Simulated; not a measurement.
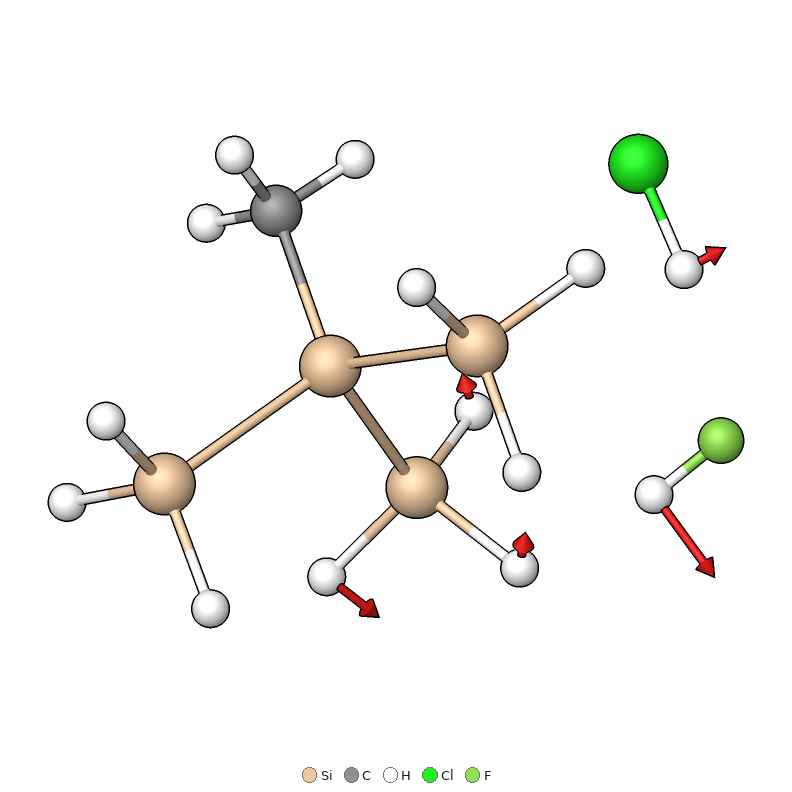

The arrows show one normal mode. Harmonic vibrations computed with RKS PBE0-D4/def2-TZVP at a stationary point of the same level.

> Estimate its harmonic wavenumber.

602 cm⁻¹; it is mode 28 of 57 counted from the lowest.

Timing: the PBE0-D4/def2-TZVP vibrational analysis behind this (21 atoms in its input) needed 2.8 min of wall time on one NVIDIA H100 GPU, with 4 threads of AMD EPYC 7R13. The host and GPU were shared, and the program was a development build.
